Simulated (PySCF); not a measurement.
Input file:

```
{"job": {"kind": "nmr", "xc": "PBE0", "basis": "pcSseg-1"}, "charge": 0, "multiplicity": 1}
O     -0.785159    -1.867739     0.224435
C     -1.110238    -0.702600     0.142655
C     -0.251593     0.440463     0.265783
Si     0.947857     0.444887    -1.293897
C      2.381438     0.037908    -0.096480
Si     1.239559     0.096851     1.449834
C     -2.584336    -0.346173    -0.189237
F     -2.650919     0.407533    -1.307215
F     -3.146516     0.387261     0.790009
F     -3.367349    -1.405134    -0.385895
H     -0.813221     1.362195     0.385375
H      0.601401    -0.574466    -2.275690
H      0.947418     1.790959    -1.863261
H      2.830190    -0.936424    -0.269230
H      3.195812     0.757003    -0.095550
H      1.456072     1.261765     2.309052
H      1.102588    -1.142259     2.199403
```

Launched as:

```sh
OMP_NUM_THREADS=1 python probes_run.py task.json out
```

Geometry: GFN2-xTB.

The calculation used PBE0/pcSseg-1, SCF density, gas phase, non-relativistic in PySCF.

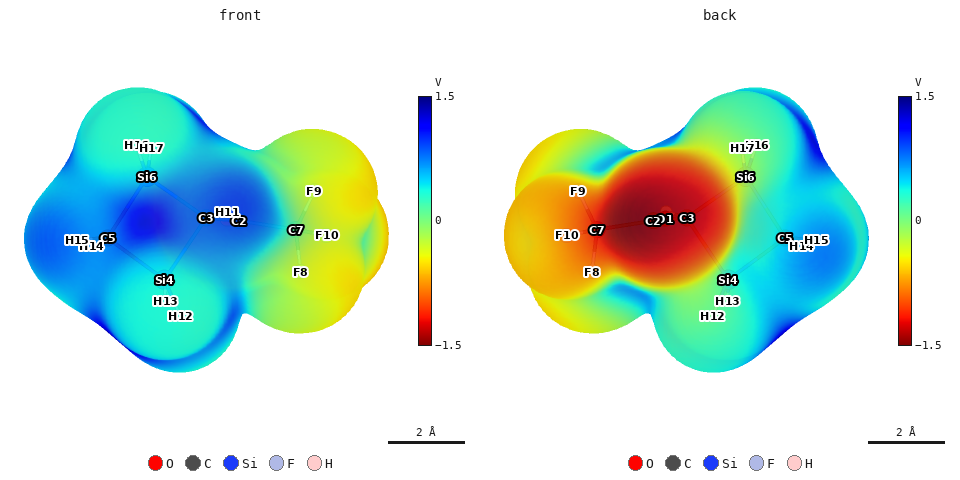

C4H7F3OSi2. The electrostatic potential painted on the density surface at 0.001 e/bohr³, seen from the front and from behind; the colour scale runs from red (negative) to blue (positive).

> Where is the surface potential most negative and most positive?

The most negative region (about −1.4 V, or −32 kcal/mol for a unit charge) lies over O1, the most positive (about +1.2 V, or +28 kcal/mol for a unit charge) over Si4 and Si6. O1 is a likely acceptor of a hydrogen bond.

> How polar is the molecule by this calculation?

Its dipole moment is 3.90 D.

The PBE0/pcSseg-1 NMR shielding run behind this (17 atoms in its input) needed 66 s (wall time) on one thread of Arm Neoverse V1, with a peak memory of 0.97 GiB. The host was shared with other jobs, which can slow a run.
